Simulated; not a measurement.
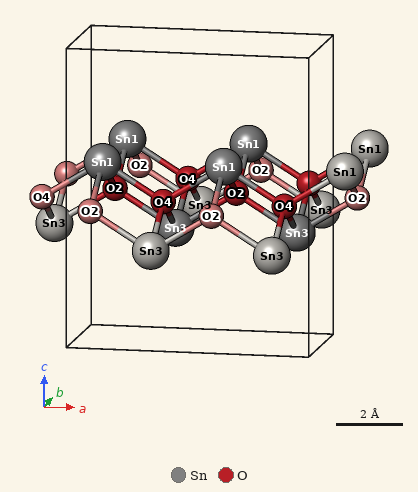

**Figure 1.** The structure as given in the input (ball-and-stick view of the 2 × 1 repeat of the cell, with the vacuum cut short, seen slightly off an axis; neighbours outside the cell are drawn fainter; atoms are numbered from 1 in the order of the input). An atom can appear more than once, as a periodic image. Near neighbours in the periodic cell (some may lie outside the picture): Sn has 4 O at 2.22 Å; O has 4 Sn at 2.22 Å.

# Single-point calculation, with input and output: SnO

- system: SnO (slab, 4 atoms in the cell)
- method: DFT, HSE06, plane waves, PAW (unnamed code)

The run did not end well. The geometry comes from this level: r2SCAN (a point of a series of strains). Figures and captions count atoms from 1; the log counts them from 0 in places.

Input file
```yaml
crystal:
  lattice:
    - [3.7919736522, 0.0, 0.0]
    - [0.0, 3.7537020491, 0.0]
    - [0.0, 0.0, 27.7045215992]
  atoms:
    - { symbol: Sn, position: [0.3000081235, 0.0, 0.3851761143] }
    - { symbol: O, position: [0.2999918765, 0.5, 0.3425384954] }
    - { symbol: Sn, position: [0.8000081235, 0.5, 0.3006325156] }
    - { symbol: O, position: [-0.2000081235, 0.0, 0.3432701345] }
  periodic: [true, true, false]
kpoints:
  mp_grid: { grid: [6, 6, 1] }
  band_path:
    path:
      - [0.0, 0.0, 0.0]
      - [0.5, 0.0, 0.0]
      - [0.5, 0.5, 0.0]
      - [0.0, 0.5, 0.0]
      - [0.15625, 0.229167, 0.0]
      - [0.380208, 0.385417, 0.0]
    npoints: 1
hamiltonian:
  xc: hse06
scf:
  occupations: { method: fixed }
  n_extra_bands: 5
output:
  forces: true
  stress: true
  eigenvalues: true
```

Launch command:
```bash
dft run input.yaml --threads 4 --pin off --max-ram 5529MiB --backend cpu --events-out ev --progress --plain --runs-dir out
```

The program's output
```
Warning: the atoms were moved onto the symmetric positions of the space group found under crystal.symmetry.tolerance 1.0e-5 (fractional; no operation is sought that the atoms, as they stand in a round, miss by more than twice it, and no atom is moved by as much as it), and the run uses the moved positions. Before a round's move an operation carried an atom to 6.16e-5 Å from where it should land, the largest such distance. Atom 0 (counting from 0) moved farthest, by 3.08e-5 Å; the longest move in fractions of the cell, of whichever atom, is 0.81 of the tolerance, in 1 round. To run the atoms as typed, lower crystal.symmetry.tolerance until the operations that they miss are no longer found, or set crystal.symmetry.detect: false (a key that needs symmetry detection or time reversal refuses this as the deck is read). The positions used, in the order of the run's atom list: position: [0.3, 0.0, 0.3851761143]; position: [0.3, 0.5, 0.3425384954]; position: [0.7999999999999999, 0.5, 0.3006325156]; position: [-0.20000000000000004, 0.0, 0.3432701345];
Warning: output.stress: scf.convergence.dr2_threshold = 1e-7 eV (the SCF's general default) is looser than the 4e-10 eV advised for a printed stress (1e-10 eV for each atom of the cell: 4). What an SCF threshold leaves in a stress goes as its square root, and in the free energy as the threshold itself, and one threshold admits the most on a small cell: of the crystals measured, under no hybrid functional and no lock of the moments, on runs that ended without the residual-converged pass, on stresses that held no estimate of that error, the worst erred by over 100 MPa in a component at 1e-7 eV an atom and by under 5 at 1e-10. Set scf.convergence.dr2_threshold to 4e-10 eV or tighter. The threshold is an SCF's pass mark: one that does not reach it within its budget of iterations ends unconverged, or closes short of it on a stop that the run arms, and scf.convergence.dr2_threshold's page says what that costs each kind of run
Warning: output.stress: scf.exx.energy_threshold = 1e-6 eV is looser than the 4e-8 eV advised for a stress under a hybrid functional (1e-8 eV for each atom of the cell: 4). Every SCF of the exchange loop can meet its threshold on dr2 while the loop round them stops early: no threshold on dr2 bounds what that leaves in the stress. Set scf.exx.energy_threshold to 4e-8 eV or tighter. The threshold is the loop's pass mark: a loop that does not reach it within its budget of cycles ends unconverged, and scf.exx.energy_threshold's page has the law
scf.n_extra_bands = 5 over 20 filled bands (N_el = 40.0): the run solves 25 bands
Engine: dft, aarch64-unknown-linux-gnu
Pseudopotentials: kind: paw
Pseudopotential: Sn, paw, valence charge 14, recommended cutoff 420 eV (normal), Sn.paw
Pseudopotential: O, paw, valence charge 6, recommended cutoff 420 eV (normal), O.paw
Functional definition: HSE06
  parameter a = 0.25
  parameter omega = 0.11/bohr
  exchange = pbe_x - a*pbe_x_sr(omega) + a*exact_x_sr(omega)
  correlation = pbe_c
davidson cushion auto → on  (no smearing: the cushion is to keep the highest requested band from converging to the state above it; pin scf.eigensolver.cushion to override)
Crystal: 4 atoms, lattice volume = 394.344 Å³
Basis set: ecut = 420 eV, 7665 PW (Γ), exchange–correlation on 54×54×384 points (8 copies of the dense FFT grid, shifted against one another)
Bands: 25, of which v1, the nominal top of the filled ones, is band 20 counted from 1 (19 counted from 0)
Symmetry: 8 space group operations
Space group: Pmmn (ITA 59), of the structure as read, at distance tolerance 7.3e-5 Å
k-points: 16 of 36
Non-local potential: Sn, projectors of the file, l = 0: 2, l = 1: 2, l = 2: 2, l = 3: 2
Non-local potential: O, projectors of the file, l = 0: 2, l = 1: 2, l = 2: 1
PAW form: soft (Blöchl's): semilocal exchange-correlation on the pseudo side does not see the compensation charge
PAW frozen core: Sn, regenerated for the run's functional, and the local potential with it (the file was generated under x = pbe(κ = 0.804, μ = 0.2195149727645171), c = pbe(β = 0.06672455060314922))
PAW frozen core: O, regenerated for the run's functional, and the local potential with it (the file was generated under x = pbe(κ = 0.804, μ = 0.2195149727645171), c = pbe(β = 0.06672455060314922))
PAW one-centre angular grid: Sn, 590 points (default); XC on 64 Gauss nodes
PAW one-centre angular grid: O, 110 points (default); XC on 96 Gauss nodes
Initial density: superposition of atomic densities (neutral atoms: chi_scale 0, normalization atom), corrected by the library's trained network
Initial wavefunctions: pseudopotential atomic-orbital guess
Functional: x = pbe(κ = 0.804, μ = 0.2195149727645171), c = pbe(β = 0.06672455060314922), warm-up for x = pbe(κ = 0.804, μ = 0.2195149727645171) + 0.25 (exact − pbe) at short range (hse, ω = 0.20786987370883472 Å⁻¹), c = pbe(β = 0.06672455060314922); HSE06 as pw.x's `hse` composes it (authors' and Libxc's form: `xc: wpbeh`)
SCF iter   1: F=—  HF=-13183.220888 eV  |F-HF|=—  |Δ(HF+E_count)|=         —  Δρ=1.55e-3  dr2=1.72e-2  ethr=1.77e-3  ⟨swp⟩=12.2  Hψ=2042  notcnv=2
preconditioner: auto → none  [insulator: Δε(μ)=3.117 eV  Ē_g=18.054 eV  n_scr=44 (ndim 8)  ℏωp=11.8 eV  f_vac=0.768]
SCF iter   2: F=—  HF=-13183.228208 eV  |F-HF|=—  |Δ(HF+E_count)|=   7.32e-3  Δρ=1.89e-3  dr2=1.85e-2  ethr=4.29e-5  ⟨swp⟩=7.1  Hψ=1521  notcnv=0  defer=11
iter 3 solved again at ethr=1.88e-6 eV; its pass at ethr=4.29e-5 eV (dr2=7.50e-4 eV) is discarded
SCF iter   3: F=-13183.226495 eV  HF=-13183.225383 eV  |F-HF|=1.11e-3  |Δ(HF+E_count)|=   2.82e-3  Δρ=4.45e-4  dr2=7.92e-4  ethr=1.88e-6  ⟨swp⟩=5.1  Hψ=2214  notcnv=0  defer=1
SCF 1 stopped early in 3 iterations: F = -13183.226495 eV  dr2 = 7.92e-4
  greatest PAW one-centre occupation: 0.993 electrons in one spin orbital (limit 2), on the Sn atom at site 2 (counted from 0), in its partial waves of l = 2
Initial density: handed on by an earlier stage of this run
Initial wavefunctions: those handed on with the density
Functional: x = pbe(κ = 0.804, μ = 0.2195149727645171) + 0.25 (exact − pbe) at short range (hse, ω = 0.20786987370883472 Å⁻¹), c = pbe(β = 0.06672455060314922); HSE06 as pw.x's `hse` composes it (authors' and Libxc's form: `xc: wpbeh`)
Exchange kernel: α = 0.2500, screened, ω = 0.2079 Å⁻¹, Wigner–Seitz truncation, v(0) = 1046.6892 eV·Å³, q-mesh 6×6×1, nearest image of the exchange supercell L = 22.52 Å, pair-density grid 25×25×192, without the augmentation charges, whose exchange is taken in its separable form by FFT convolution over the k-point mesh (the finest that the files' search goes to), smooth part of the exact exchange by density-matrix convolution
Frozen-core exchange: fock
SCF iter   1: F=—  HF=-13190.777595 eV  |F-HF|=—  |Δ(HF+E_count)|=         —  Δρ=3.42e-3  dr2=4.07e-2  ethr=1.98e-5  ⟨swp⟩=11.9  Hψ=2152  notcnv=2
preconditioner: auto → none  [insulator: Δε(μ)=4.058 eV  Ē_g=20.388 eV  n_scr=44 (ndim 8)  ℏωp=11.8 eV  f_vac=0.765]
SCF iter   2: F=—  HF=-13190.768874 eV  |F-HF|=—  |Δ(HF+E_count)|=   8.72e-3  Δρ=2.42e-3  dr2=1.62e-2  ethr=1.98e-5  ⟨swp⟩=5.3  Hψ=1378  notcnv=0  defer=5
SCF iter   3: F=—  HF=-13190.766591 eV  |F-HF|=—  |Δ(HF+E_count)|=   2.28e-3  Δρ=8.59e-4  dr2=6.43e-3  ethr=1.98e-5  ⟨swp⟩=5.3  Hψ=1287  notcnv=0  defer=2
SCF iter   4: F=—  HF=-13190.781341 eV  |F-HF|=—  |Δ(HF+E_count)|=   1.47e-2  Δρ=5.83e-4  dr2=1.52e-3  ethr=1.03e-5  ⟨swp⟩=5.2  Hψ=1339  notcnv=0  defer=11
SCF iter   5: F=—  HF=-13190.780968 eV  |F-HF|=—  |Δ(HF+E_count)|=   3.73e-4  Δρ=5.68e-5  dr2=4.60e-5  ethr=3.40e-6  ⟨swp⟩=4.7  Hψ=1105  notcnv=0  defer=21
SCF iter   6: F=—  HF=-13190.781335 eV  |F-HF|=—  |Δ(HF+E_count)|=   3.67e-4  Δρ=1.44e-4  dr2=8.37e-5  ethr=1.33e-8  ⟨swp⟩=7.6  Hψ=1991  notcnv=0  defer=30
SCF iter   7: F=-13190.781322 eV  HF=-13190.781315 eV  |F-HF|=7.65e-6  |Δ(HF+E_count)|=   2.08e-5  Δρ=1.90e-5  dr2=1.69e-6  ethr=1.33e-8  ⟨swp⟩=5.7  Hψ=1633  notcnv=0  defer=6
SCF 2 stopped early in 7 iterations: F = -13190.781322 eV  dr2 = 1.69e-6
  Residual-converged pass: ⟨swp⟩=4.5  Hψ=1208  notcnv=0  max |occ|·‖R‖ = 6.6e-6 eV (tolerance 6.7e-6 eV)  dr2=1.69e-6  dr2_onsite=2.08e-7  max |Δocc| = 0.0e0
  greatest PAW one-centre occupation: 0.994 electrons in one spin orbital (limit 2), on the Sn atom at site 2 (counted from 0), in its partial waves of l = 2
hybrid outer 1: dexx = +1.713e-2 eV, tail = 1.25e-4 eV
Exchange kernel: α = 0.2500, screened, ω = 0.2079 Å⁻¹, Wigner–Seitz truncation, v(0) = 1046.6892 eV·Å³, q-mesh 6×6×1, nearest image of the exchange supercell L = 22.52 Å, pair-density grid 25×25×192, without the augmentation charges, whose exchange is taken in its separable form by FFT convolution over the k-point mesh (the finest that the files' search goes to), smooth part of the exact exchange by density-matrix convolution
Frozen-core exchange: fock
SCF iter   1: F=—  HF=-13190.780623 eV  |F-HF|=—  |Δ(HF+E_count)|=         —  Δρ=4.11e-5  dr2=9.56e-6  ethr=1.56e-6  ⟨swp⟩=5.6  Hψ=1027  notcnv=0
preconditioner: auto → none  [insulator: Δε(μ)=4.057 eV  Ē_g=20.383 eV  n_scr=44 (ndim 8)  ℏωp=11.8 eV  f_vac=0.764]
SCF iter   2: F=—  HF=-13190.780624 eV  |F-HF|=—  |Δ(HF+E_count)|=   1.05e-6  Δρ=9.95e-6  dr2=6.68e-7  ethr=1.86e-8  ⟨swp⟩=6.1  Hψ=1454  notcnv=0  defer=4
SCF iter   3: F=—  HF=-13190.780626 eV  |F-HF|=—  |Δ(HF+E_count)|=   2.53e-6  Δρ=5.45e-6  dr2=9.37e-8  ethr=6.12e-10  ⟨swp⟩=6.8  Hψ=1685  notcnv=0  defer=7
SCF iter   4: F=—  HF=-13190.780626 eV  |F-HF|=—  |Δ(HF+E_count)|=   1.09e-8  Δρ=1.51e-6  dr2=2.39e-8  ethr=1.75e-10  ⟨swp⟩=5.6  Hψ=1250  notcnv=0  defer=22
SCF iter   5: F=—  HF=-13190.780626 eV  |F-HF|=—  |Δ(HF+E_count)|=   1.10e-7  Δρ=4.49e-7  dr2=2.28e-9  ethr=1.56e-11  ⟨swp⟩=5.7  Hψ=1545  notcnv=0  defer=21
SCF iter   6: F=-13190.780626 eV  HF=-13190.780626 eV  |F-HF|=1.20e-10  |Δ(HF+E_count)|=   8.26e-9  Δρ=2.73e-7  dr2=4.90e-10  ethr=1.00e-12  ⟨swp⟩=8.6  Hψ=1417  notcnv=0
SCF 3 converged in 6 iterations: F = -13190.780626 eV  dr2 = 4.90e-10
  Residual-converged pass: ⟨swp⟩=3.0  Hψ=984  notcnv=0  max |occ|·‖R‖ = 6.0e-7 eV (tolerance 6.3e-7 eV)  dr2=4.92e-10  dr2_onsite=2.93e-11  max |Δocc| = 0.0e0
hybrid outer 2: dexx = +2.208e-6 eV, tail = 6.27e-8 eV, Δε = 4.34e-3 eV (about 1.48e-4 eV left of the loop's levels), ΔF = 2.96e-2 eV/Å (tail 5.09e-3)
Exchange kernel: α = 0.2500, screened, ω = 0.2079 Å⁻¹, Wigner–Seitz truncation, v(0) = 1046.6892 eV·Å³, q-mesh 6×6×1, nearest image of the exchange supercell L = 22.52 Å, pair-density grid 25×25×192, without the augmentation charges, whose exchange is taken in its separable form by FFT convolution over the k-point mesh (the finest that the files' search goes to), smooth part of the exact exchange by density-matrix convolution
Frozen-core exchange: fock
SCF iter   1: F=—  HF=-13190.780625 eV  |F-HF|=—  |Δ(HF+E_count)|=         —  Δρ=8.41e-7  dr2=3.20e-9  ethr=7.84e-10  ⟨swp⟩=5.6  Hψ=1088  notcnv=0
preconditioner: auto → none  [insulator: Δε(μ)=4.058 eV  Ē_g=20.383 eV  n_scr=44 (ndim 8)  ℏωp=11.8 eV  f_vac=0.764]
SCF iter   2: F=-13190.780625 eV  HF=-13190.780625 eV  |F-HF|=8.37e-11  |Δ(HF+E_count)|=   3.98e-9  Δρ=2.82e-7  dr2=2.76e-10  ethr=4.98e-12  ⟨swp⟩=6.2  Hψ=1563  notcnv=0  defer=10
SCF 4 converged in 2 iterations: F = -13190.780625 eV  dr2 = 2.76e-10
  Residual-converged pass: ⟨swp⟩=3.2  Hψ=940  notcnv=0  max |occ|·‖R‖ = 4.5e-7 eV (tolerance 4.6e-7 eV)  dr2=2.75e-10  dr2_onsite=2.65e-11  max |Δocc| = 0.0e0
```

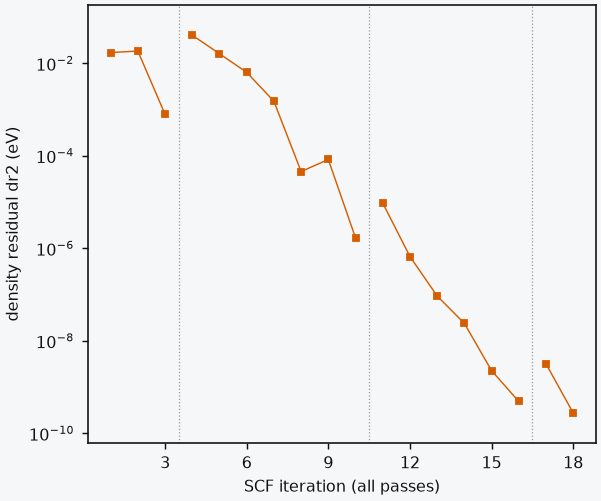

**Figure 2.** Convergence of the self-consistent field: density residual dr2 against the SCF iteration. The run starts with a semilocal functional; after that each stretch between dotted lines is one SCF of the hybrid functional between two exact rebuilds of the exchange operator by the outer loop. Early passes are stopped at a loose threshold. The passes take 3, 7, 6 and 2 iterations.

```
hybrid outer 3: dexx = +2.909e-9 eV, tail = 7.01e-10 eV, Δε = 5.08e-5 eV (about 5.80e-6 eV left of the loop's levels), ΔF = 1.33e-4 eV/Å (tail 2.11e-4)
NSCF: frozen V_eff on 6 k-points
```

Outcome

- outcome: stopped at the time limit
- hardware: 4 threads of Arm Neoverse V1, 24 GiB of memory available, shared host
- wall time: 7.7 min (CPU time 28 min)
- peak memory: 4.5 GiB

Diagnosis

The run was cut off by its time limit, so the output is incomplete. Warnings of the run: the exchange loop's threshold is looser than advised for the stress; the SCF threshold is looser than advised for the printed stress; the structure was made exactly symmetric.
